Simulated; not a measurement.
# Simulated STM of Pt(110)-(2x1)-S added row, part 3 of 3

Wanted: filled- and empty-state images of Pt(110)-(2x1)-S added row.

Plane-wave DFT, LDA, built-in PAW (the session's first sound run).

So far, work function, upper face (eV): step 2 (relaxing the slab) 5.10; step 3 (band densities for the images) 5.07.

## (4) A changed input

Level of this step: plane-wave DFT, LDA, built-in PAW; Tersoff-Hamann images.

A run with a changed input: it repeats the earlier run that gave the images with kpoints.mp_grid.grid from [16, 12, 1] to [4, 3, 1]; its output block differs too.

File input.yaml:

```yaml
crystal:
  lattice:
    - [3.92, 0.0, 0.0]
    - [0.0, 5.5437171645, 0.0]
    - [0.0, 0.0, 23.4437171645]
  atoms:
    - { symbol: Pt, position: [0.0, 0.0, 0.3625704892] }
    - { symbol: Pt, position: [0.0, 0.5, 0.3625704892] }
    - { symbol: Pt, position: [0.5, 0.25, 0.4216877905] }
    - { symbol: Pt, position: [0.5, 0.75, 0.4216877905] }
    - { symbol: Pt, position: [0.0, 0.0, 0.4746290962] }
    - { symbol: Pt, position: [0.0, 0.5, 0.4841642671] }
    - { symbol: Pt, position: [0.5, 0.2618756206, 0.5403299217] }
    - { symbol: Pt, position: [0.5, 0.7381243794, 0.5403299217] }
    - { symbol: Pt, position: [0.0, 0.0, 0.5860840973] }
    - { symbol: S, position: [0.5, 0.0, 0.6284153057] }
kpoints:
  mp_grid: { grid: [4, 3, 1] }
hamiltonian:
  xc: lda
scf:
  occupations: { method: fermi_dirac, width: 0.05 }
  convergence: { dr2_threshold: 1.0e-09 }
  n_extra_bands: 22
efield:
  axis: 3
  dipole_correction: true
  ramp_position: 0.97
  ramp_width: 0.06
output:
  band_densities: [{ e_range: [-0.7, 0] }, { e_range: [0, 0.7] }]
  write_potential: true
  write_density: true
  volumetric_format: npy
```

The run is started by

```
$ dft run input.yaml --threads 4 --pin off --max-ram 6144MiB --backend cpu --events-out ev --progress --plain --runs-dir out
```

Numbers of over 12 decimals in the logs are rounded to 6 here.

The log of the run:

```text
[...]
Crystal: 10 atoms, lattice volume = 509.464 Å³
Basis set: ecut = 420 eV, 9973 PW (Γ)
Bands: 106, of which v1, the nominal top of the filled ones, is band 84 counted from 1 (83 counted from 0)
Symmetry: 4 space group operations
[...]
k-points: 6 of 12
[...]
SCF iter   1: F=—  HF=-111069.764573 eV  |F-HF|=—  |Δ(HF+E_count)|=         —  Δρ=1.58e-2  dr2=1.58e1  ethr=1.77e-3  p=-0.029 e·Å  D=-1.04e-2 V/Å  ΔV_dip=0.24 eV  dr2_dipole=5.36e0  V_vac-E_F(+/−)=5.46/5.22 eV  ⟨swp⟩=8.2  Hψ=2939  notcnv=0  defer=20
[...]
SCF iter  16: F=-111069.368471 eV  HF=-111069.368471 eV  |F-HF|=2.04e-10  |Δ(HF+E_count)|=  4.80e-10  Δρ=1.34e-7  dr2=1.90e-10  ethr=1.00e-12  p=0.066 e·Å  D=2.36e-2 V/Å  ΔV_dip=-0.55 eV  dr2_dipole=2.73e-13  V_vac-E_F(+/−)=5.09/5.64 eV  ⟨swp⟩=3.0  Hψ=1068  notcnv=0
SCF 1 converged in 16 iterations: F = -111069.368471 eV  dr2 = 1.90e-10
[...]
SCF converged after 16 iterations
Free energy (F): -111069.368471 eV
[...]
Internal energy: -111069.236653 eV  (E = F + TS)
E sigma→0 (E₀):  -111069.302562 eV
Entropy (-TS):   -0.131818 eV (-13.182 meV/atom)
Fermi energy:    2.637529 eV
Dipole field:    D = 0.023576 V/Å  (p = 0.066377 e·Å, saw-weighted, corrected)
Work function:   Φ+ = 5.0868 eV   Φ− = 5.6395 eV
[...]
--- Band table (eV; the first three rows and the last of 6) ---
  k-point 0: bands = [... 80 lower, 2.4837, 2.5918, 2.6918, 2.9427, 2.9733, 3.0641, 3.8104, 3.9573, ... 18 higher]
  k-point 1: bands = [... 80 lower, 2.1955, 2.2229, 2.3014, 2.5568, 2.6190, 2.8120, 3.0022, 3.3267, ... 18 higher]
  k-point 2: bands = [... 80 lower, 2.3643, 2.5867, 2.6037, 2.6799, 2.8662, 2.8941, 3.0239, 4.0085, ... 18 higher]
  k-point 5: bands = [... 80 lower, 1.8735, 1.9877, 2.0531, 2.2835, 2.6728, 2.8012, 2.8831, 3.2215, ... 18 higher]
--- Band densities, each state counted as filled ---
  window                                       electrons  max residual (eV)  cut levels
  e_range: [-0.7, 0]                            9.833333             4.4e-6           0
  e_range: [0, 0.7]                             7.333333             4.3e-4           0
```

Elapsed: 9.7 s, on 4 threads of Intel Xeon Platinum 8488C (Sapphire Rapids), shared host; peak memory 1.4 GiB.

```csv
quantity,this run,earlier run,difference
"work function, upper face (eV)",5.087,5.071,0.016
"work function, lower face (eV)",5.640,5.644,-0.0049
dipole along the normal (e·Å),0.06638,0.06892,-0.0025
decay constant at -0.7 V (Å⁻¹),1.380,1.403,-0.023
"corrugation at -0.7 V, setpoint from 3.5 Å (Å)",1.126,0.8939,0.23
decay constant at +0.7 V (Å⁻¹),1.236,1.262,-0.026
"corrugation at +0.7 V, setpoint from 3.5 Å (Å)",1.414,1.485,-0.072
```

What moves beyond 0.01 in its unit (for the dipole 0.5 % and 5e-5 e·Å, for corrugations under 0.1 Å a tenth of their size): corrugation at -0.7 V, setpoint from 3.5 Å (+0.232 Å), dipole along the normal (-0.00254 e·Å), corrugation at +0.7 V, setpoint from 3.5 Å (-0.0716 Å), decay constant at +0.7 V (-0.0256 Å⁻¹) and decay constant at -0.7 V (-0.0226 Å⁻¹), among others.

The change shows in the results, which are not taken further.

## (5) A changed input: scf.mixing.preconditioner = "ldos"

Another changed input: it repeats the earlier run that gave the images with scf.mixing.preconditioner to ldos; its output block differs too.

Changes to input.yaml since step 4:

```diff
@@ -17,3 +17,3 @@
 kpoints:
-  mp_grid: { grid: [4, 3, 1] }
+  mp_grid: { grid: [16, 12, 1] }
 hamiltonian:
@@ -24,2 +24,3 @@
   n_extra_bands: 22
+  mixing: { preconditioner: ldos }
 efield:
```

The log of the run:

```text
[...]
Crystal: 10 atoms, lattice volume = 509.464 Å³
Basis set: ecut = 420 eV, 9973 PW (Γ)
Bands: 106, of which v1, the nominal top of the filled ones, is band 84 counted from 1 (83 counted from 0)
Symmetry: 4 space group operations
[...]
k-points: 63 of 192
[...]
SCF iter   1: F=—  HF=-111069.644770 eV  |F-HF|=—  |Δ(HF+E_count)|=         —  Δρ=1.55e-2  dr2=1.59e1  ethr=1.77e-3  p=-0.029 e·Å  D=-1.04e-2 V/Å  ΔV_dip=0.24 eV  dr2_dipole=5.37e0  V_vac-E_F(+/−)=5.46/5.21 eV  ⟨swp⟩=7.9  Hψ=30269  notcnv=0  defer=402
[...]
SCF iter  15: F=-111069.271084 eV  HF=-111069.271084 eV  |F-HF|=4.37e-11  |Δ(HF+E_count)|=   7.68e-9  Δρ=1.53e-7  dr2=3.11e-10  ethr=1.00e-12  p=0.069 e·Å  D=2.45e-2 V/Å  ΔV_dip=-0.57 eV  dr2_dipole=1.42e-11  V_vac-E_F(+/−)=5.07/5.64 eV  ⟨swp⟩=15.6  Hψ=25393  notcnv=0
SCF 1 converged in 15 iterations: F = -111069.271084 eV  dr2 = 3.11e-10
[...]
SCF converged after 15 iterations
Free energy (F): -111069.271084 eV
[...]
Internal energy: -111069.131440 eV  (E = F + TS)
E sigma→0 (E₀):  -111069.201262 eV
Entropy (-TS):   -0.139643 eV (-13.964 meV/atom)
Fermi energy:    2.635519 eV
Dipole field:    D = 0.024479 V/Å  (p = 0.068921 e·Å, saw-weighted, corrected)
Work function:   Φ+ = 5.0705 eV   Φ− = 5.6444 eV
[...]
--- Band table (eV; the first three rows and the last of 63) ---
  k-point 0: bands = [... 80 lower, 2.4900, 2.5954, 2.7082, 2.9571, 2.9590, 3.0882, 3.8144, 3.9765, ... 18 higher]
  k-point 1: bands = [... 80 lower, 2.4399, 2.5765, 2.6377, 2.9130, 2.9911, 2.9971, 3.7301, 3.9425, ... 18 higher]
  k-point 2: bands = [... 80 lower, 2.4253, 2.5334, 2.5357, 2.7731, 2.8992, 2.9783, 3.2860, 3.4152, ... 18 higher]
  k-point 62: bands = [... 80 lower, 1.8756, 2.0208, 2.1181, 2.2702, 2.6621, 2.8149, 3.0109, 3.1103, ... 18 higher]
--- Band densities, each state counted as filled ---
  window                                       electrons  max residual (eV)  cut levels
  e_range: [-0.7, 0]                           10.406250             5.3e-6           0
  e_range: [0, 0.7]                             6.885417             5.0e-4           0
```

Run time: 93 s. Hardware: 4 threads; peak memory 3.7 GiB; 6.1 min of CPU time.

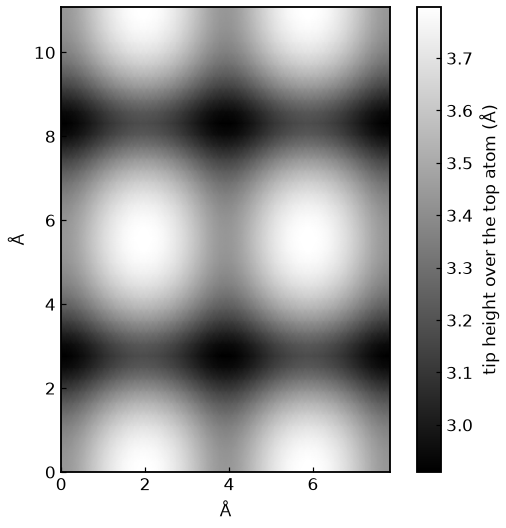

Tip height over the top atom over a1 and a2. Constant current at the density 2.658e-06 e/Å^3, sample bias -0.7 V. The cell is repeated, with its origin at the lower left corner.

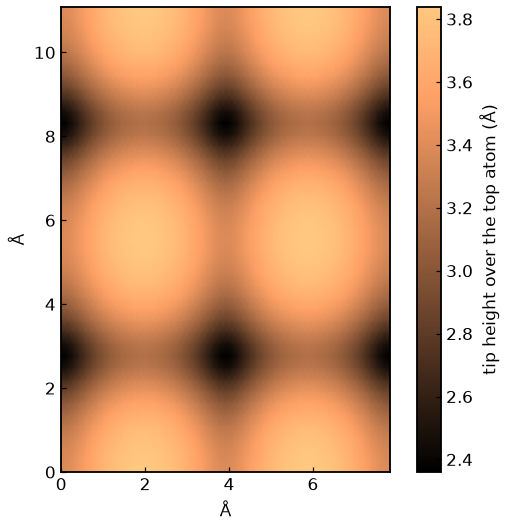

Tip height over the top atom over a1 and a2. Constant current at the density 7.897e-06 e/Å^3, sample bias +0.7 V. The cell is repeated, with its origin at the lower left corner.

| quantity | this run | earlier run | difference |
| --- | --- | --- | --- |
| work function, upper face (eV) | 5.071 | 5.071 | -1.1e-12 |
| work function, lower face (eV) | 5.644 | 5.644 | 2.5e-13 |
| dipole along the normal (e·Å) | 0.06892 | 0.06892 | 1.7e-13 |
| decay constant at -0.7 V (Å⁻¹) | 1.403 | 1.403 | 7.7e-12 |
| corrugation at -0.7 V, setpoint from 3.5 Å (Å) | 0.8939 | 0.8939 | -2.8e-12 |
| decay constant at +0.7 V (Å⁻¹) | 1.262 | 1.262 | -7.6e-5 |
| corrugation at +0.7 V, setpoint from 3.5 Å (Å) | 1.485 | 1.485 | -2.2e-5 |

Nothing in the table moves by 0.01 in its unit (for the dipole 0.5 % and 5e-5 e·Å).

## (6) What came out

```json
{"work function": "5.07 eV", "filled states, sample bias -0.2 V, setpoint the mean density at 3.5 Å": "corrugation 0.66 Å, highest over S", "filled states, sample bias -0.7 V, setpoint the mean density at 3.5 Å": "corrugation 0.89 Å, highest over S", "filled states, sample bias -1.5 V, setpoint the mean density at 3.5 Å": "corrugation 1.1 Å, highest over S", "empty states, sample bias +0.2 V, setpoint the mean density at 3.5 Å": "corrugation 1.1 Å, highest over S", "empty states, sample bias +0.7 V, setpoint the mean density at 3.5 Å": "corrugation 1.5 Å, highest over S", "empty states, sample bias +1.5 V, setpoint the mean density at 3.5 Å": "corrugation 1.4 Å, highest over S"}
```

What this shows: The bright spots lie over S in the filled states and over S in the empty states, with corrugations from 0.66 to 1.5 Å. Between 3 and 5 Å the density falls as exp(−2κz) with κ from 1.20 to 1.41 Å⁻¹, so the current drops by a factor of 11 to 17 per ångström. The Tersoff-Hamann model takes an s-wave tip and leaves out forces between tip and sample. The in-plane cell was held at the value typed in, not relaxed. Spin-orbit coupling is left out, which matters for the bands of elements this heavy.

[Logs are printed without paths, hosts, clocks, repeated set-up lines and the standing remarks that a program may print on its own settings, such as how far it seeks lower states.]

[Hosts, paths, dates, database ids (printed as entryN), source tags and the programs' standing remarks are cut or masked in the printed files.]
